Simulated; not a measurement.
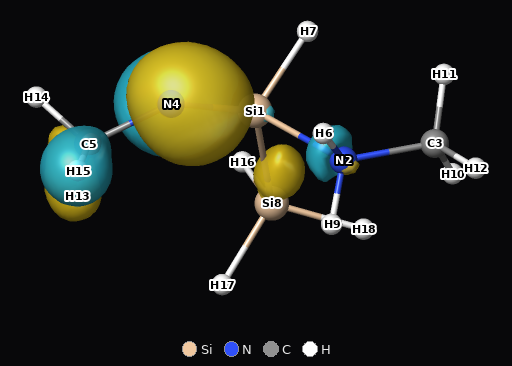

C2H12N2Si2. The HOMO−1 at ±0.15 Å⁻³ᐟ² (yellow and cyan are the two phases), seen from one side.

The product side of a reaction path; geometry: PBE0-D4/def2-TZVP.

The calculation used an electronic-structure code, RKS PBE0-D4/def2-TZVPP.

```xyz
18

Si   -0.7963    0.0182    0.0099
N     0.7419    0.6393   -1.1010
C     0.9067    0.1039   -2.4594
N    -1.0482    1.2085    1.0382
C    -0.9030    1.4715    2.4284
H     0.5475    1.6406   -1.1034
H    -1.6863   -0.0943   -1.1899
Si   -0.0289   -2.1454    0.5996
H     1.5886    0.5231   -0.5507
H     1.1151   -0.9634   -2.3957
H    -0.0276    0.2408   -3.0020
H     1.7167    0.6005   -2.9951
H    -0.4601    0.6464    3.0112
H    -1.8689    1.7002    2.9014
H    -0.2672    2.3512    2.6102
H    -1.1585   -3.0556    0.9328
H     0.8872   -2.0913    1.7747
H     0.7416   -2.7943   -0.5092
```

Q: What is the character of this orbital?

A: It lies mainly on N4 (about 55 %), Si1 (about 15 %) and C5 (about 10 %). Its energy is −5.39 eV.

Time and hardware: the PBE0-D4/def2-TZVPP run behind this (18 atoms in its input) needed 13 s of wall time on one NVIDIA H100 GPU, with 2 threads of AMD EPYC 7R13. The host and GPU were shared, and the program was a development build.
